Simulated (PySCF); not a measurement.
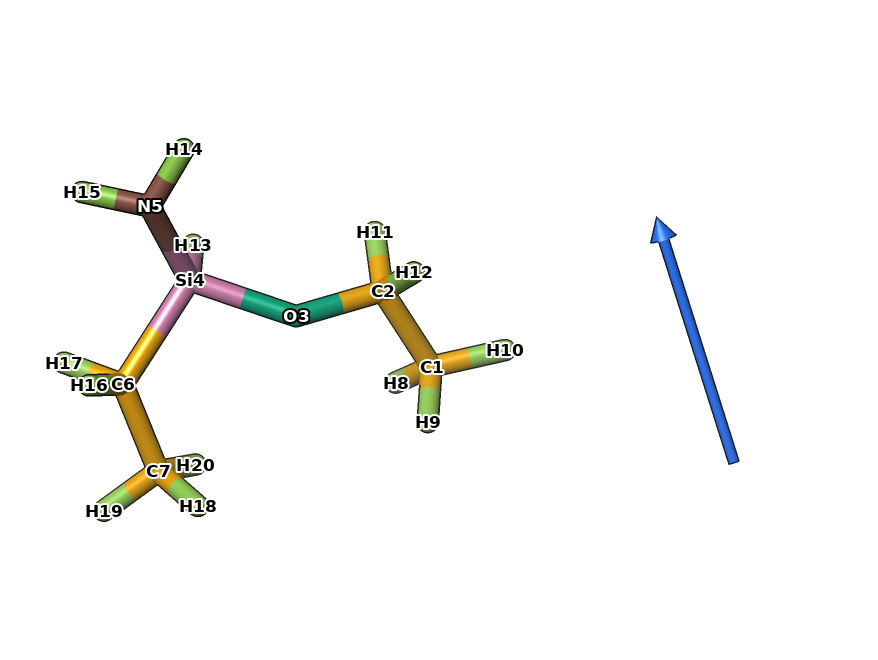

The arrow beside the molecule shows the direction of the dipole moment, from the negative to the positive end (its length means nothing). Geometry: a frame of a GFN2-xTB molecular-dynamics simulation, not a minimum. Level of theory: PBE0/pcSseg-1, gas phase (PySCF 2.14.0).

Question: How large is the dipole moment?

Answer: 1.61 D; it points from the side of H9, H18 to the side of H14 (the outermost atoms at the two ends).

The PBE0/pcSseg-1 NMR shielding run behind this (20 atoms in its input) took 85 s on one thread (processor not recorded).
